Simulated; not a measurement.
# Single-point calculation of GeH2ClF

System: GeH2ClF, SMILES [F][GeH].Cl.
Method: CCSD(T)/aug-cc-pVDZ, RHF.

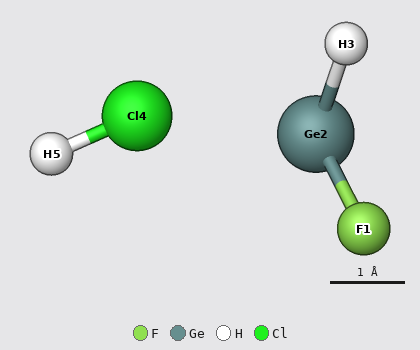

**Figure 1.** The input geometry (ball-and-stick view, seen at a tilt; atoms are numbered from 1 in the order of the input). Sticks mark near contacts. Bond lengths as drawn: Cl–H 1.28 Å, F–Ge 1.83 Å and Ge–H 1.71 Å.

### Input
```yaml
crystal:
  periodic: [false, false, false]
  atoms:
    - {symbol: F, position_ang: [1.942140, 0.332330, -0.080300]}
    - {symbol: Ge, position_ang: [0.538600, 0.883660, 0.954900]}
    - {symbol: H, position_ang: [0.333210, -0.681730, 1.609130]}
    - {symbol: Cl, position_ang: [-1.370370, -0.506580, -0.989910]}
    - {symbol: H, position_ang: [-2.040980, -0.141100, -2.021120]}
basis:
  gaussian:
    orbitals: aug-cc-pVDZ
correlation:
  method: ccsd_t
  frozen_orbitals: {Cl: 5, F: 1, Ge: 9, H: 0}
scf:
  omitted_lower_state_checks: [cluster_reference, increment]
```

Launch command:
```bash
dft run input.yaml --threads 1 --pin off --max-ram 2610MiB --events-out events.jsonl --progress --plain --runs-dir runs
```

### Output
```
Functional definition: HF
  name "HF"
  exchange = exact_x
  correlation = 0
these checks for a lower state are left out or cut short: cluster_reference, increment
1055 factors; integrals over basis functions are off by at most 6.1e-4 eV
mean field evaluation 1: about -71712.2363 eV, gradient 3.2e1 eV
mean field evaluation 2: about -71712.2429 eV, gradient 3.2e1 eV
mean field evaluation 4: about -71714.5281 eV, gradient 2.2e0 eV
mean field evaluation 8: about -71714.5620 eV, gradient 4.1e-4 eV
mean field -71714.56197693 eV, -2635.4615427762 hartree, gradient 1.3e-6 eV, S^2 0.000000; 0 other end points of the search recorded, 0 dependent functions left out
15 core orbitals not correlated: weight in the atoms' cores, before any rotation towards them, 1.000 or more for the frozen orbitals, at most 0.000 for the correlated occupied ones
reference -71714.56197693 eV, -2635.4615427762 hartree; 15, 15 occupied and 74, 74 virtual orbitals, 1055 factors
second order -13.00835065 eV of doubles, -0.00000000 eV of singles
cycle   1  -13.41193196 eV  change   -4.0e-1 eV  update   1.1e-1
cycle   2  -13.77705451 eV  change   -3.7e-1 eV  update   3.9e-2
cycle   3  -13.90573331 eV  change   -1.3e-1 eV  update   2.2e-2
cycle   4  -13.90337269 eV  change    2.4e-3 eV  update   5.2e-3
cycle   5  -13.89997150 eV  change    3.4e-3 eV  update   2.7e-3
cycle   6  -13.90065348 eV  change   -6.8e-4 eV  update   8.8e-4
cycle   7  -13.90068758 eV  change   -3.4e-5 eV  update   3.9e-4
cycle   8  -13.90057234 eV  change    1.2e-4 eV  update   1.4e-4
cycle   9  -13.90059920 eV  change   -2.7e-5 eV  update   6.0e-5
cycle  10  -13.90062557 eV  change   -2.6e-5 eV  update   2.6e-5
perturbative correction -0.38838232 eV, -0.0142727870 hartree
Total energy: -71728.85098482 eV, -2635.9866541307 hartree
Checks for a lower state left out: cluster_reference, increment
```

### Key numbers

- outcome: converged
- total energy: −2635.986654 hartree
- SCF energy: −2635.461543 hartree
- MP2 energy: −2635.939591 hartree
- CCSD energy: −2635.972381 hartree
- correlation energy: −0.525111 hartree
- (T) correction: −0.014273 hartree
- basis functions: 104
- T1 diagnostic: 0.013
- SCF solution under orbital rotations: stable
- hardware: 1 thread of Intel Xeon @ 2.70GHz, 189 GiB of memory available, shared host
- wall time: 20 s
- peak memory: 0.44 GiB
